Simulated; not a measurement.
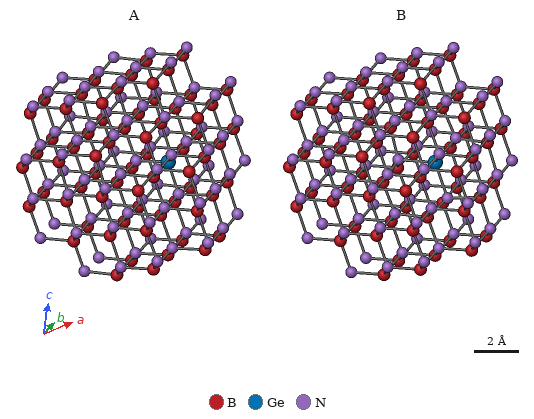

Two geometries of a defect cell of composition B$_{63}$GeN$_{64}$ (cell charge −1), drawn at one scale. One is the start of a relaxation, the other its converged end. A ball-and-stick model of the atoms within 5.8 Å of the atom that moves most (axes of the cell of the calculation (origin shifted)), seen slightly off an axis.

These are results of an electronic-structure code, DFT, PBEsol, PAW, plane waves, not measurements. Set-up: plane-wave cutoff 420 eV; k-point mesh 1 × 1 × 1; mesh shifted by (0.25, 0.25, 0.25); collinear spin; atoms relaxed in a fixed cell; force threshold 0.03 eV/Å; at most 80 steps.

Which of the two is the end point?

Structure B is the relaxed one. Over 5 geometry steps the energy falls by 8.117 eV per cell of the calculation. The largest force component goes from 10 to 0.019 eV/Å. An N atom moves most: 0.23 Å roughly along [−3 1 1]. Largest moves by element: N 0.23 Å, B 0.10 Å, Ge 0.02 Å. The lattice vectors keep their values. Near-neighbour distances that change, for instance: Ge–N 1.527 → 1.764 Å, Ge–N 1.571 → 1.763 Å, B–N 1.664 → 1.541 Å, B–N 1.464 → 1.570 Å. Among the angles between lasting bonds that change: B–N–Ge 112.2° → 103.5°, N–B–N 111.1° → 103.0°, B–N–B 107.4° → 114.6°. The program noted that the starting moments weren't kept. The run took 7.6 s on 1 × NVIDIA GB200 with 8 threads of Arm Neoverse-V2, peak memory 2 GiB.

Limits of the set-up: the cell is charged, on a uniform background, and energies carry no finite-size correction.
